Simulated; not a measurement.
# Is the response still linear at 0.5 V/Å? 1T-BiSeBr bilayer, like faces together

The dipole of a slab grows in proportion to a weak field along its normal. Does the weak-field slope carry to a strong field?

How it was computed: unnamed code, plane waves with PAW datasets (the program's set soft_2), LDA; atoms held at their relaxed places, 18 Å of vacuum, dipole correction, cell area 14.37 Å², 12×12 k-points, smearing 0.02585 eV. Without field the slab has a gap of 0.94 eV.

```
  run  field (V/Å)  dipole (e·Å)
run 1        −0.10      −0.08236
run 2         0.00       0.00168
run 3         0.10       0.08572
run 4         0.50             ?
```

Q: Estimate the withheld value from the rows shown.

A least-squares line through the 3 rows shown has slope 0.840400 and intercept 0.001680; no row lies more than 0.00001 e·Å off it. A perfect conductor with that slope would be 180.95 × 0.84040 / 14.37 = 10.58 Å thick. At 0.50 it gives 0.840400 × 0.50 + 0.001680 = 0.42188 e·Å, beyond the rows fitted. Rounding and scatter of the rows alone allow about ±0.00002 e·Å there.

The run itself gives 0.42217 e·Å: a miss of +0.00029 e·Å. That is under 1 % of the induced dipole, so the response is still linear.

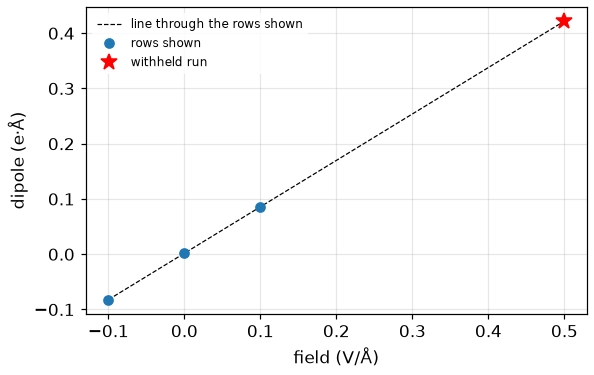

The fit and the withheld run.

Caveats: Ions are held, so this is the electronic response. Of the series that stay linear within 1 %, this collection keeps about one in seven, and it keeps all that bend. Spin-orbit coupling is left out, which changes the bands of elements this heavy.

Measured cost of this study's runs, whether or not they are used above (BiSeBr, 6 atoms, k-mesh 12×12×1, cutoff 420 eV), all on 4 threads of Arm Neoverse V2, shared host:

| run | level | runs | wall time |
| --- | --- | --- | --- |
| cell relaxation | LDA | 1 | 2.7 min |
| SCF, bands and DOS | LDA | 2 | 29 to 31 s each |
| SCF and bands | LDA | 3 | 23 s each |
| relaxation of atoms | LDA | 2 | 29 s each |
| SCF and bands | PBE, spin-orbit | 2 | 2.8 to 3.6 min each |

[Logs are printed without paths, hosts, clocks, repeated set-up lines and the standing remarks that a program may print on its own settings, such as how far it seeks lower states.]
